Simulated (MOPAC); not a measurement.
# MNDO run of C2H6ClSb (SMILES C[CH2][SbH][Cl])

Aim: the adiabatic ionisation energy of C2H6ClSb at MNDO, from 2 runs. 

Program for the calculation: MOPAC 23.2.5.

4 further runs of the same task are left out: 2 that didn't finish, 2 set aside as unsound or not needed.

## Step 1: The system as given

C2H6ClSb has 10 atoms, charge 0, and is taken as a singlet. As SMILES, `C[CH2][SbH][Cl]`. All atoms were displaced at random from a relaxed shape. The run starts from this shape.

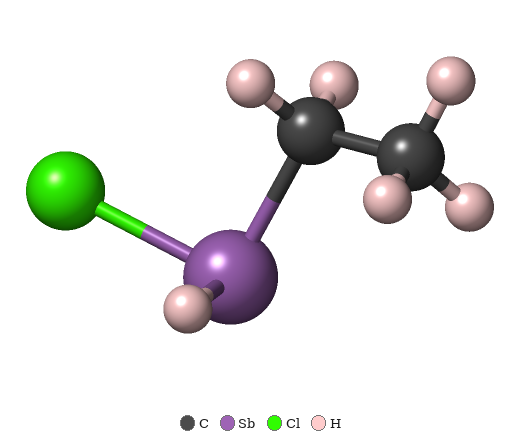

Viewed from a chosen angle; carbon dark grey, antimony purple, chlorine green, hydrogen pink.

## Step 2: A geometry optimisation at MNDO

The input, run.mop:

```
mndo ef precise disp gnorm=0.02 gradients cycles=300 aux(precision=6) threads=1

C[CH2][SbH][Cl]
C      0.252176     1.358333     0.045343
C     -0.567531     0.044890     0.052013
Sb     0.438923    -1.516611    -1.025996
Cl    -0.806184    -3.285334    -0.082515
H      0.415401     1.690458    -0.989630
H      1.191191     1.234155     0.525352
H     -0.313374     2.134189     0.569996
H     -0.703435    -0.311244     1.081472
H     -1.539809     0.181951    -0.401202
H      1.719530    -1.603049     0.162384
```

Run with:

```bash
$ mopac run.mop
```

run.out:

```text
MOPAC v23.2.5
MNDO CALCULATION RESULTS
[...]
 *  GNORM      - EXIT WHEN GRADIENT NORM DROPS BELOW 0.020
[...]
           Empirical Formula: C2 H6 Sb Cl  =    10 atoms
      MOLECULAR POINT GROUP   :   C1
[...]
 CYCLE:     1 TIME:   0.000 TIME LEFT:  2.00D  GRAD.:   120.475 HEAT: -14.26132
[...]
 CYCLE:    66 TIME:   0.000 TIME LEFT:  2.00D  GRAD.:     0.015 HEAT: -24.13865
[...]
     SCF FIELD WAS ACHIEVED
[...]
                              SUM =        -24.13865 KCAL/MOL = FINAL HEAT OF FORMATION
          TOTAL ENERGY            =       -818.71646 EV
          ELECTRONIC ENERGY       =      -2273.76157 EV
          CORE-CORE REPULSION     =       1455.04511 EV
          COSMO AREA              =        136.75 SQUARE ANGSTROMS
          COSMO VOLUME            =        130.88 CUBIC ANGSTROMS
          GRADIENT NORM           =          0.01525          =       0.00482 PER ATOM
          IONIZATION POTENTIAL    =         10.508936 EV
          HOMO LUMO ENERGIES (EV) =        -10.509 -1.372
          NO. OF FILLED LEVELS    =         13
          MOLECULAR WEIGHT        =        187.2724         POINT GROUP:  C1
[...]
                             CARTESIAN COORDINATES
   1    C        0.214580713     1.367387011    -0.039143220
   2    C       -0.477656201     0.023568291     0.109978310
   3   Sb        0.439715846    -1.506323437    -0.925935644
   4   Cl       -0.831286362    -3.296714416    -0.212864433
   5    H        0.312089006     1.666192452    -1.103754187
   6    H        1.230830922     1.359764766     0.405936560
   7    H       -0.365105755     2.163305527     0.474109326
   8    H       -0.558139346    -0.243167529     1.181875143
   9    H       -1.511145577     0.082325951    -0.287491523
  10    H        1.620666379    -1.705184052     0.042599018
           Empirical Formula: C2 H6 Sb Cl  =    10 atoms
[...]
              NET ATOMIC CHARGES AND DIPOLE CONTRIBUTIONS
  ATOM NO.   TYPE          CHARGE      No. of ELECS.   s-Pop       p-Pop
    1          C           0.039865        3.9601     1.21603     2.74411
    2          C          -0.244322        4.2443     1.26247     2.98185
    3         Sb           0.752257        4.2477     1.85414     2.39360
    4         Cl          -0.384365        7.3844     1.98808     5.39629
    5          H          -0.010870        1.0109     1.01087
    6          H          -0.004452        1.0045     1.00445
    7          H           0.004620        0.9954     0.99538
    8          H           0.032297        0.9677     0.96770
    9          H           0.026709        0.9733     0.97329
   10          H          -0.211739        1.2117     1.21174
 DIPOLE           X         Y         Z       TOTAL
 POINT-CHG.     1.746     2.517    -2.927     4.236
 HYBRID        -0.250     0.193     1.474     1.507
 SUM            1.496     2.710    -1.453     3.420
[...]
 * JOB ENDED NORMALLY *
[...]
```

Wall time 0.1 s (1 thread of Intel Xeon 6975P-C (Granite Rapids), shared host).

Step by step:

| step | energy from the first frame kept (eV) | largest force (eV/Å) |
| --- | --- | --- |
| 0 | 0.0000 | 2.6268 |
| 3 | -0.3658 | 1.8170 |
| 6 | -0.4132 | 0.4365 |
| 9 | -0.4221 | 0.1334 |
| 12 | -0.4255 | 0.0740 |
| 15 | -0.4266 | 0.0305 |
| 18 | -0.4268 | 0.0124 |
| 21 | -0.4269 | 0.0229 |
| 24 | -0.4271 | 0.0246 |
| 27 | -0.4275 | 0.0154 |
| 30 | -0.4276 | 0.0189 |
| 33 | -0.4277 | 0.0073 |
| 36 | -0.4277 | 0.0060 |
| 39 | -0.4278 | 0.0121 |
| 42 | -0.4278 | 0.0050 |
| 45 | -0.4278 | 0.0052 |
| 48 | -0.4279 | 0.0088 |
| 51 | -0.4281 | 0.0363 |
| 54 | -0.4283 | 0.0104 |
| 57 | -0.4283 | 0.0108 |
| 60 | -0.4283 | 0.0027 |
| 63 | -0.4283 | 0.0047 |
| 65 | -0.4283 | 0.0003 |

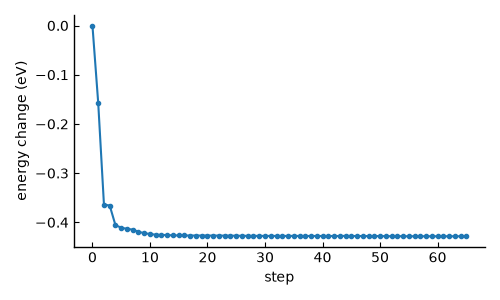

Energy along the run.

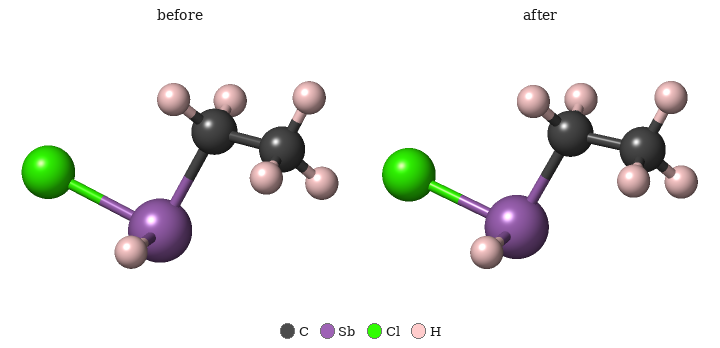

Before and after, at one scale.

After the run. Bond lengths: C1–C2 1.519 Å, C2–Sb3 2.063 Å, Sb3–Cl4 2.309 Å, C1–H5 1.110 Å, C1–H6 1.109 Å, C1–H7 1.110 Å, C2–H8 1.108 Å, C2–H9 1.109 Å, Sb3–H10 1.540 Å. Some angles: C1–C2–Sb3 113.8°, C2–Sb3–Cl4 100.1°, C1–C2–H8 110.0°, C1–C2–H9 110.0°, Sb3–C2–H8 109.9°, Sb3–C2–H9 105.9°, C2–C1–H5 111.9°, C2–C1–H6 111.8°, C2–C1–H7 110.5°, C2–Sb3–H10 96.9°.

## Step 3: The doublet cation: a structure relaxation at MNDO

The input, run.mop:

```
GNORM=0.05 CYCLES=300 DISP CHARGE=1 MNDO AUX(PRECISION=6) THREADS=1


C      0.214581 1     1.367387 1    -0.039143 1
C     -0.477656 1     0.023568 1     0.109978 1
Sb     0.439716 1    -1.506323 1    -0.925936 1
Cl    -0.831286 1    -3.296714 1    -0.212864 1
H      0.312089 1     1.666192 1    -1.103754 1
H      1.230831 1     1.359765 1     0.405937 1
H     -0.365106 1     2.163306 1     0.474109 1
H     -0.558139 1    -0.243168 1     1.181875 1
H     -1.511146 1     0.082326 1    -0.287492 1
H      1.620666 1    -1.705184 1     0.042599 1
```

Run with:

```bash
$ mopac run.mop
```

run.out, cut to the lines that bear on the results:

```text
MOPAC v23.2.5
MNDO CALCULATION RESULTS
[...]
 *  GNORM      - EXIT WHEN GRADIENT NORM DROPS BELOW 0.050
[...]
           Empirical Formula: C2 H6 Sb Cl  =    10 atoms
      MOLECULAR POINT GROUP   :   C1
[...]
 CYCLE:     1 TIME:   0.004 TIME LEFT:  2.00D  GRAD.:    70.099 HEAT:  213.5112
[...]
 CYCLE:    87 TIME:   0.004 TIME LEFT:  2.00D  GRAD.:     0.027 HEAT:  205.8346
[...]
     SCF FIELD WAS ACHIEVED
[...]
                              SUM =        205.83458 KCAL/MOL = FINAL HEAT OF FORMATION
          TOTAL ENERGY            =       -808.74388 EV
          ELECTRONIC ENERGY       =      -2237.49882 EV
          CORE-CORE REPULSION     =       1428.75494 EV
          COSMO AREA              =        139.28 SQUARE ANGSTROMS
          COSMO VOLUME            =        133.09 CUBIC ANGSTROMS
          GRADIENT NORM           =          0.02660          =       0.00841 PER ATOM
          IONIZATION POTENTIAL    =         15.976123 EV
          ALPHA SOMO LUMO (EV)    =        -15.976 -7.295
          BETA  SOMO LUMO (EV)    =        -16.593 -9.127
          NO. OF ALPHA ELECTRONS  =         13
          NO. OF BETA  ELECTRONS  =         12
          MOLECULAR WEIGHT        =        187.2724         POINT GROUP:  C1
[...]
                             CARTESIAN COORDINATES
[...]
              NET ATOMIC CHARGES AND DIPOLE CONTRIBUTIONS
  ATOM NO.   TYPE          CHARGE      No. of ELECS.   s-Pop       p-Pop
    1          C          -0.024528        4.0245     1.21883     2.80570
    2          C          -0.047696        4.0477     1.29446     2.75323
    3         Sb           1.102735        3.8973     1.85058     2.04668
    4         Cl          -0.220431        7.2204     1.98901     5.23143
    5          H           0.050785        0.9492     0.94922
    6          H           0.047346        0.9527     0.95265
    7          H           0.095133        0.9049     0.90487
    8          H           0.095565        0.9044     0.90443
    9          H           0.094716        0.9053     0.90528
   10          H          -0.193626        1.1936     1.19363
 DIPOLE           X         Y         Z       TOTAL
 POINT-CHG.     0.657     5.748    -0.912     5.857
 HYBRID         0.129    -0.629     0.816     1.038
 SUM            0.786     5.120    -0.096     5.181
[...]
                    (S**2)  =    0.784951
[...]
 * JOB ENDED NORMALLY *
[...]
```

Run time: 0.14 s. Hardware: 1 thread of Intel Xeon 6975P-C (Granite Rapids), shared host.

The path in brief:

| step | energy from the first frame kept (eV) | largest force (eV/Å) |
| --- | --- | --- |
| 0 | 0.0000 | 2.1009 |
| 4 | -0.2823 | 0.4304 |
| 8 | -0.3158 | 0.2737 |
| 12 | -0.3252 | 0.1248 |
| 16 | -0.3297 | 0.0355 |
| 20 | -0.3307 | 0.0279 |
| 24 | -0.3311 | 0.0116 |
| 28 | -0.3312 | 0.0115 |
| 32 | -0.3315 | 0.0127 |
| 36 | -0.3317 | 0.0087 |
| 40 | -0.3318 | 0.0089 |
| 44 | -0.3319 | 0.0090 |
| 48 | -0.3322 | 0.0160 |
| 52 | -0.3323 | 0.0103 |
| 56 | -0.3323 | 0.0071 |
| 60 | -0.3324 | 0.0161 |
| 64 | -0.3325 | 0.0064 |
| 68 | -0.3326 | 0.0115 |
| 72 | -0.3328 | 0.0043 |
| 76 | -0.3329 | 0.0158 |
| 80 | -0.3329 | 0.0019 |
| 84 | -0.3329 | 0.0017 |
| 86 | -0.3329 | 0.0005 |

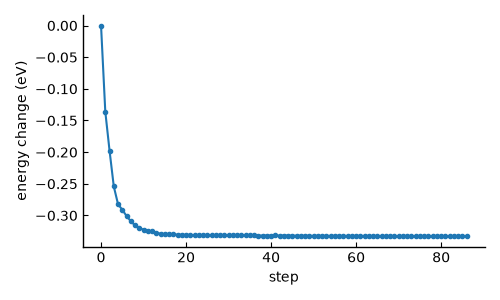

Energy along the run.

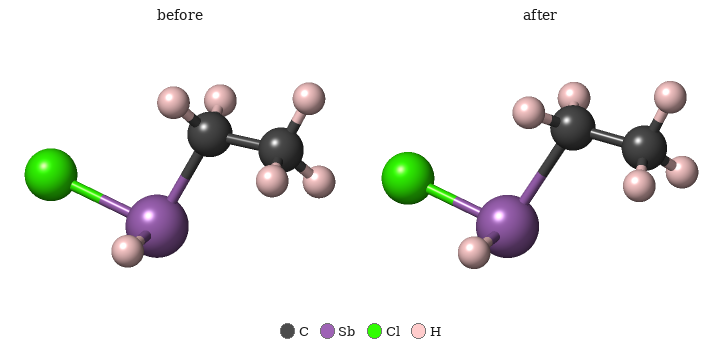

Before and after, at one scale.

After the run. Bond lengths: C1–C2 1.489 Å, C2–Sb3 2.304 Å, Sb3–Cl4 2.241 Å, C1–H5 1.109 Å, C1–H6 1.109 Å, C1–H7 1.119 Å, C2–H8 1.105 Å, C2–H9 1.101 Å, Sb3–H10 1.524 Å. Some angles: C1–C2–Sb3 113.2°, C2–Sb3–Cl4 104.7°, C1–C2–H8 117.5°, C1–C2–H9 116.9°, Sb3–C2–H8 91.2°, Sb3–C2–H9 96.7°, C2–C1–H5 112.7°, C2–C1–H6 112.9°, C2–C1–H7 107.6°, C2–Sb3–H10 100.3°.

## Step 4: Results

At MNDO:

```
                                                               quantity           value
                                   run 1, MNDO: total energy at the end    -30.08727 Eh
                                             run 1, MNDO: dipole moment          3.42 D
                                               run 1, MNDO: HOMO energy       -10.51 eV
                                               run 1, MNDO: LUMO energy        -1.37 eV
                                             run 1, MNDO: HOMO–LUMO gap         9.14 eV
                                         run 1, MNDO: heat of formation  -24.1 kcal/mol
                                doublet cation: total energy at the end    -29.72079 Eh
                             doublet cation: HOMO energy (over α and β)       -15.98 eV
                             doublet cation: LUMO energy (over α and β)        -9.13 eV
                                      doublet cation: heat of formation  205.8 kcal/mol
                                                   doublet cation: ⟨S²⟩           0.785
adiabatic ionisation energy (to the doublet cation, no zero-point term)        9.973 eV
```

The adiabatic ionisation energy (to the doublet cation, no zero-point term) is 9.97 eV (962 kJ/mol). The optimisation (run 1, MNDO) took 65 steps and changed the energy by -0.428 eV. The optimisation (doublet cation) took 86 steps and changed the energy by -0.333 eV.
